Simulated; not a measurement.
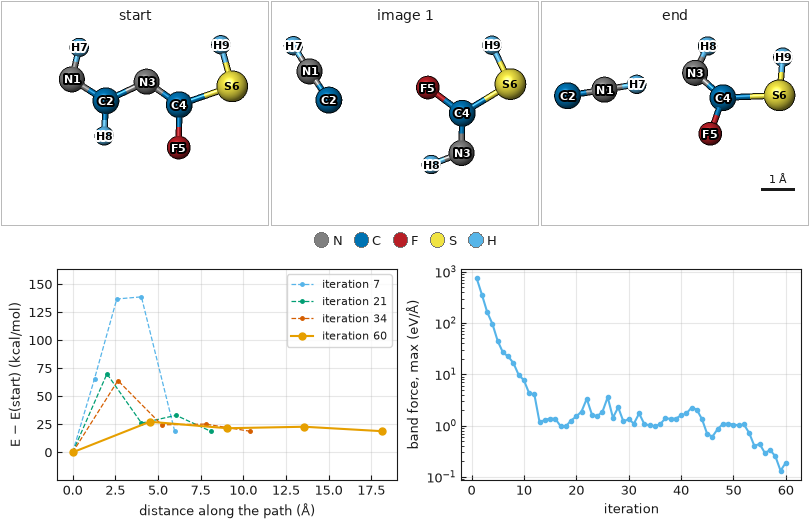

A nudged-elastic-band calculation for C₂H₃FN₂S. Images are numbered from 0 (start) to 4 (end). The plot follows the band through its iterations. Style: ball-and-stick. Shown face on.

Theory: RKS BHLYP-D4/cc-pVDZ.

Input file:
```yaml
crystal:
  periodic: [false, false, false]
  atoms:
    - { symbol: "N", position_ang: [1.498721, -1.849152, 0.049608] }
    - { symbol: C, position_ang: [0.688321, -1.023305, -0.442051] }
    - { symbol: "N", position_ang: [0.093499, 0.005232, 0.310037] }
    - { symbol: C, position_ang: [-0.69985, 0.79835, -0.238008] }
    - { symbol: F, position_ang: [-1.044741, 0.752126, -1.524689] }
    - { symbol: S, position_ang: [-1.5295, 2.127294, 0.544611] }
    - { symbol: H, position_ang: [1.630315, -1.638226, 1.039229] }
    - { symbol: H, position_ang: [0.426124, -1.096651, -1.49833] }
    - { symbol: H, position_ang: [-0.974389, 1.878131, 1.742594] }
basis:
  gaussian: { orbitals: cc-pVDZ }
hamiltonian:
  xc: { name: BHLYP }
  dispersion: d4
neb:
  order_check: false
  images: 3
  f_tol: 0.05
  max_iterations: 60
  climbing: false
  final_atoms:
    - { symbol: "N", position_ang: [1.49769213, -2.09856068, -0.66897107] }
    - { symbol: C, position_ang: [2.10028203, -2.99040969, -1.11038352] }
    - { symbol: "N", position_ang: [0.04364667, 0.09897014, 0.47546724] }
    - { symbol: C, position_ang: [-0.71508858, 0.83365303, -0.18687515] }
    - { symbol: F, position_ang: [-0.87539972, 0.58775248, -1.47200702] }
    - { symbol: S, position_ang: [-1.69719527, 2.23472622, 0.23946229] }
    - { symbol: H, position_ang: [0.97226927, -1.31818657, -0.28102111] }
    - { symbol: H, position_ang: [0.10831901, 0.357113, 1.45058187] }
    - { symbol: H, position_ang: [-1.34602554, 2.24874107, 1.53674748] }
  initial_path:
    images:
      - { positions_ang: [[1.498721, -1.849152, 0.049608], [0.688321, -1.023305, -0.442051], [0.093499, 0.005232, 0.310037], [-0.69985, 0.79835, -0.238008], [-1.044741, 0.752126, -1.524689], [-1.5295, 2.127294, 0.544611], [1.630315, -1.638226, 1.039229], [0.426124, -1.096651, -1.49833], [-0.974389, 1.878131, 1.742594]] }
      - { positions_ang: [[1.50236461, -1.90838637, 0.1013585], [0.65373234, -1.0914761, -0.45345008], [0.0914533, -0.06010372, 0.27994195], [-0.66960542, 0.72164731, -0.29959973], [-1.0489804, 0.57715217, -1.58455155], [-1.47501303, 2.06523231, 0.50845735], [1.60485729, -1.59196876, 1.06641341], [0.30400269, -0.58789029, -1.34151576], [-0.87431137, 1.82959245, 1.70594689]] }
      - { positions_ang: [[1.50600822, -1.96762074, 0.153109], [0.61914367, -1.1596472, -0.46484916], [0.0894076, -0.12543944, 0.24984691], [-0.63936084, 0.64494462, -0.36119145], [-1.05321981, 0.40217833, -1.64441409], [-1.42052606, 2.00317061, 0.47230371], [1.57939957, -1.54571151, 1.09359781], [0.18188138, -0.07912957, -1.18470152], [-0.77423373, 1.78105391, 1.66929979]] }
      - { positions_ang: [[1.50185017, -2.03309071, -0.25793103], [1.35971285, -2.07502844, -0.78761634], [0.06652713, -0.01323465, 0.36265707], [-0.67722471, 0.73929882, -0.2740333], [-0.96430976, 0.49496541, -1.55821056], [-1.55886066, 2.11894841, 0.355883], [1.27583442, -1.43194904, 0.40628835], [0.1451002, 0.13899171, 0.13294017], [-1.06012963, 2.01489749, 1.60302363]] }
      - { positions_ang: [[1.49769213, -2.09856068, -0.66897107], [2.10028203, -2.99040969, -1.11038352], [0.04364667, 0.09897014, 0.47546724], [-0.71508858, 0.83365303, -0.18687515], [-0.87539972, 0.58775248, -1.47200702], [-1.69719527, 2.23472622, 0.23946229], [0.97226927, -1.31818657, -0.28102111], [0.10831901, 0.357113, 1.45058187], [-1.34602554, 2.24874107, 1.53674748]] }
```

Command:
```bash
dft run input.yaml --threads 2 --pin off --max-ram 3072MiB --backend cpu --events-out ev --progress --plain --runs-dir out
```

Judge this run.

The result isn't final. The band hadn't converged when the run stopped after 60 iterations. The largest component of the band force went from 740 to 0.19 eV/Å. The barrier read from it is provisional: over the last two iterations the highest image moved from 27.7 kcal/mol to 27.3 kcal/mol. So few images resolve the path coarsely. The first iteration put the highest image at 5329.8 kcal/mol. Forward barrier 27.3 kcal/mol, backward barrier 8.4 kcal/mol, with image 1 at the top; the reaction energy is +18.9 kcal/mol. The profile has 2 maxima (images 1, 3) with a dip at image 2 (+21.5 kcal/mol), which on an unconverged band is provisional.

The run took 6.6 min on 2 threads of Arm Neoverse V2 (shared host), peak memory 0.24 GiB.
